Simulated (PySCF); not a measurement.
# C2H7AlF2O: one change and its effect

System: C2H7AlF2O.
Method of run A: GIAO PBE0/6-31G* NMR shielding, non-relativistic, gas phase (PySCF 2.14.0).

The geometry comes from this level: PBE0-D3(BJ)/def2-SVP. Text and figures count atoms from 1; the logs count them from 0 in places.

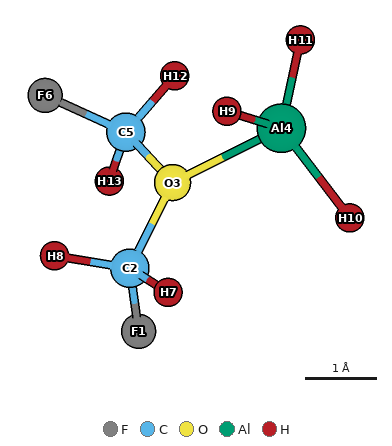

**Figure 1.** The structure (ball-and-stick view, seen at an oblique angle; atoms are numbered from 1 in the order of the input). Sticks mark near contacts. Bond lengths as drawn: Al–H 1.60 Å, Al–O 2.05 Å, C–F 1.35 Å, C–H 1.10 Å and C–O 1.41 Å.

### Input, run A
```
{"job": {"kind": "nmr", "xc": "PBE0", "basis": "6-31G*", "pop": true}, "charge": 0, "multiplicity": 1}
F     -1.580942    -1.206236    -1.266095
C     -1.200534    -0.821512    -0.034197
O     -0.069175     0.014244    -0.137139
Al     1.680637    -0.518166     0.795904
C     -0.299336     1.284343    -0.704051
F     -0.999410     2.042120     0.162824
H     -0.885996    -1.690469     0.560645
H     -2.019315    -0.264413     0.446672
H      1.181530    -0.503533     2.316771
H      1.857629    -1.953800     0.112729
H      2.525715     0.725986     0.246914
H      0.694327     1.716791    -0.880794
H     -0.879647     1.158014    -1.630574
```

The first line tells a small driver script what to run in PySCF; the rest is the geometry in Å.

Launched with:
```bash
OMP_NUM_THREADS=1 python <driver script> task.json out
```

Hardware: 1 CPU thread, shared host.

### Output (run A)
```
coarse grid: 11400 points
cycle   1  E = -597.1456367565  dE =  5.323e-01  |g| = 7.500e-01  |ddm| = 2.988e+00
cycle   2  E = -597.0752943201  dE =  7.034e-02  |g| = 1.016e+00  |ddm| = 1.041e+00
cycle   3  E = -597.2455878446  dE = -1.703e-01  |g| = 4.240e-02  |ddm| = 6.182e-01
cycle   4  E = -597.2458163590  dE = -2.285e-04  |g| = 2.626e-02  |ddm| = 4.448e-02
cycle   5  E = -597.2459285852  dE = -1.122e-04  |g| = 6.663e-03  |ddm| = 1.985e-02
cycle   6  E = -597.2459365909  dE = -8.006e-06  |g| = 1.419e-03  |ddm| = 5.366e-03
final grid: 106328 points
cycle   7  E = -597.2186409721  dE = -1.934e-05  |g| = 9.546e-03  |ddm| = 1.666e-02
cycle   8  E = -597.2186303807  dE =  1.059e-05  |g| = 1.253e-02  |ddm| = 1.308e-02
cycle   9  E = -597.2186590181  dE = -2.864e-05  |g| = 8.660e-04  |ddm| = 7.147e-03
cycle  10  E = -597.2186591822  dE = -1.642e-07  |g| = 1.944e-04  |ddm| = 8.594e-04
cycle  11  E = -597.2186591877  dE = -5.460e-09  |g| = 9.760e-05  |ddm| = 1.763e-04
cycle  12  E = -597.2186591892  dE = -1.486e-09  |g| = 1.153e-05  |ddm| = 6.328e-05
cycle  13  E = -597.2186591892  dE = -3.024e-11  |g| = 1.480e-06  |ddm| = 1.356e-05
converged SCF energy = -597.2186591892

GIAO shielding tensors (ppm)
atom      isotropic    diamagn.    paramagn.     s11        s22        s33       span
  0 F      373.373     469.598     -96.226    278.196    368.975    472.947    194.751
  1 C      100.024     242.496    -142.472     76.507     96.683    126.883     50.377
  2 O      235.270     396.252    -160.982    195.994    229.824    279.993     83.999
  3 Al     439.298     797.543    -358.245    412.530    433.985    471.378     58.847
  4 C       99.189     241.973    -142.784     75.552     97.272    124.743     49.191
  5 F      373.452     470.333     -96.881    276.669    369.834    473.854    197.185
  6 H       26.402      28.843      -2.440     21.702     27.664     29.841      8.139
  7 H       26.443      28.282      -1.839     22.414     27.237     29.678      7.264
  8 H       27.140      29.916      -2.776     23.859     26.395     31.164      7.305
  9 H       27.078      29.975      -2.897     23.654     26.577     31.003      7.349
 10 H       27.264      30.232      -2.968     23.944     26.982     30.864      6.920
 11 H       26.196      28.762      -2.567     22.029     26.894     29.664      7.635
 12 H       26.411      28.108      -1.697     22.186     27.251     29.797      7.611
```

For run B the input was changed thus:
```diff
-"basis": "6-31G*"
+"basis": "def2-SVP"
```

What does this change do to the results?

The total energy of run B is 198.0 kcal/mol higher, which measures the change of settings and not a stability. The dipole moment goes from 3.52 to 3.48 D. Of all shieldings, the largest change is that of Al4, by −14.7 ppm. The SCF takes 14 iterations against 13. The basis functions go from 102 to 123.

### Output (run B)
```
coarse grid: 11400 points
cycle   1  E = -596.7157323815  dE =  4.977e-01  |g| = 7.448e-01  |ddm| = 3.308e+00
cycle   2  E = -596.6519571700  dE =  6.378e-02  |g| = 9.883e-01  |ddm| = 1.124e+00
cycle   3  E = -596.8155344324  dE = -1.636e-01  |g| = 5.324e-02  |ddm| = 6.522e-01
cycle   4  E = -596.8159299889  dE = -3.956e-04  |g| = 2.525e-02  |ddm| = 5.027e-02
cycle   5  E = -596.8160310167  dE = -1.010e-04  |g| = 8.042e-03  |ddm| = 2.043e-02
cycle   6  E = -596.8160420516  dE = -1.103e-05  |g| = 2.031e-03  |ddm| = 6.606e-03
cycle   7  E = -596.8160429609  dE = -9.093e-07  |g| = 1.356e-04  |ddm| = 1.840e-03
final grid: 106328 points
cycle   8  E = -596.9030445890  dE = -2.246e-05  |g| = 9.460e-03  |ddm| = 1.975e-02
cycle   9  E = -596.9030305690  dE =  1.402e-05  |g| = 1.310e-02  |ddm| = 1.380e-02
cycle  10  E = -596.9030611869  dE = -3.062e-05  |g| = 8.913e-04  |ddm| = 8.075e-03
cycle  11  E = -596.9030613581  dE = -1.712e-07  |g| = 2.297e-04  |ddm| = 8.651e-04
cycle  12  E = -596.9030613659  dE = -7.778e-09  |g| = 8.263e-05  |ddm| = 1.954e-04
cycle  13  E = -596.9030613670  dE = -1.107e-09  |g| = 1.010e-05  |ddm| = 5.886e-05
cycle  14  E = -596.9030613670  dE = -2.365e-11  |g| = 1.380e-06  |ddm| = 1.173e-05
converged SCF energy = -596.9030613670

GIAO shielding tensors (ppm)
atom      isotropic    diamagn.    paramagn.     s11        s22        s33       span
  0 F      379.971     468.572     -88.600    285.800    374.359    479.754    193.954
  1 C       99.729     243.188    -143.459     75.046     96.421    127.720     52.674
  2 O      236.985     398.164    -161.179    197.149    229.870    283.937     86.788
  3 Al     424.637     794.869    -370.232    395.166    420.261    458.483     63.318
  4 C       98.787     242.739    -143.952     74.077     97.049    125.234     51.157
  5 F      379.332     469.623     -90.291    284.111    372.546    481.338    197.227
  6 H       26.012      29.839      -3.826     21.502     26.973     29.561      8.059
  7 H       26.126      29.464      -3.337     22.124     26.790     29.465      7.341
  8 H       26.862      29.873      -3.011     23.799     26.027     30.760      6.961
  9 H       26.805      29.903      -3.097     23.632     26.170     30.615      6.983
 10 H       26.969      30.164      -3.195     23.819     26.610     30.478      6.659
 11 H       25.751      29.867      -4.116     21.722     26.163     29.367      7.644
 12 H       26.096      29.125      -3.029     21.883     26.839     29.566      7.683
```

### The two runs side by side

| quantity | run A | run B |
| --- | --- | --- |
| outcome | converged | converged |
| total energy (hartree) | −597.218659 | −596.903061 |
| HOMO (eV) | −7.63 | −7.66 |
| LUMO (eV) | 0.29 | 0.26 |
| dipole moment (D) | 3.52 | 3.48 |
| shielding of F1 (ppm) | 373.4 | 380.0 |
| shielding of O3 (ppm) | 235.3 | 237.0 |
| shielding of Al4 (ppm) | 439.3 | 424.6 |
| shielding of C5 (ppm) | 99.2 | 98.8 |
| shielding of F6 (ppm) | 373.5 | 379.3 |
| shielding of H7 (ppm) | 26.4 | 26.0 |
| shielding of H12 (ppm) | 26.2 | 25.8 |
| SCF iterations | 13 | 14 |
| basis functions | 102 | 123 |
| wall time (shared host) | 9.9 s | 12 s |

Hardware used for the timed runs behind this: one thread of Arm Neoverse V1. The machines were shared with other jobs.
